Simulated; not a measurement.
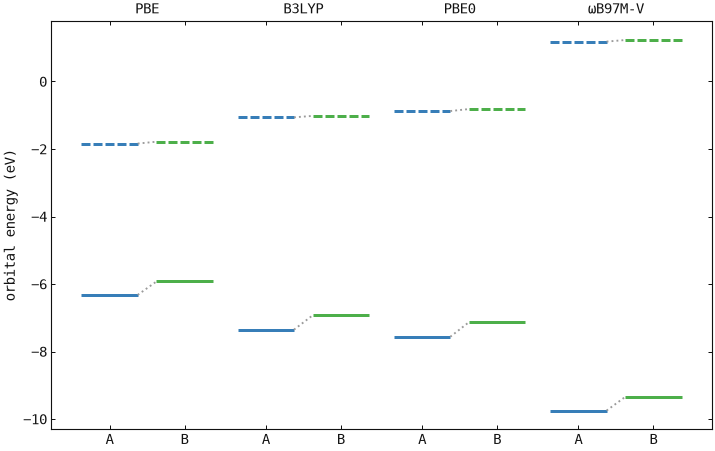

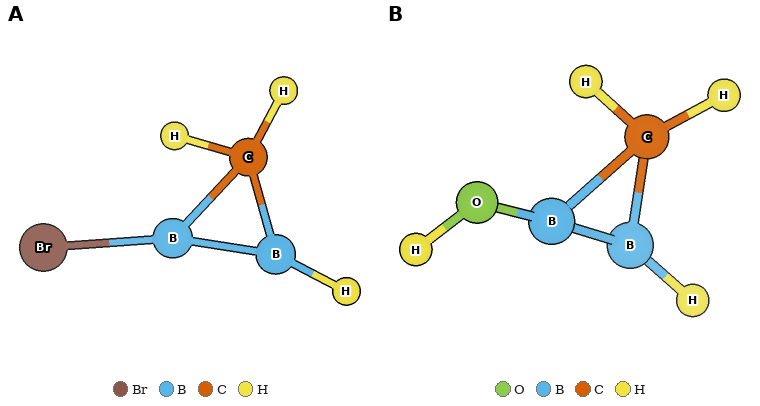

One change: A, CH₃B₂Br (SMILES BrB1BC1), becomes B, CH₄B₂O (SMILES OB1BC1). Br on B is replaced by OH. HOMO (solid) and LUMO (dashed) computed in def2-TZVPP at PBE0-D4/def2-TZVP geometries, both minima by their frequencies, gas phase. Empty levels above zero depend strongly on the basis.

> What does the change do to HOMO and LUMO?

PBE: the HOMO rises by 0.40 eV, the LUMO rises by 0.06 eV, and the separation goes from 4.48 to 4.14 eV. B3LYP: the HOMO rises by 0.43 eV, the LUMO rises by 0.04 eV, and the separation goes from 6.29 to 5.91 eV. PBE0: the HOMO rises by 0.43 eV, the LUMO rises by 0.06 eV, and the separation goes from 6.69 to 6.31 eV. ωB97M-V: the HOMO rises by 0.41 eV, the LUMO rises by 0.05 eV, and the separation goes from 10.93 to 10.57 eV.

> Do the functionals agree on the effect?

They agree on the direction for both levels; the HOMO shift lies between 0.40 and 0.43 eV and the LUMO shift between 0.04 and 0.06 eV, while the separations themselves differ by up to 6.4 eV between functionals.
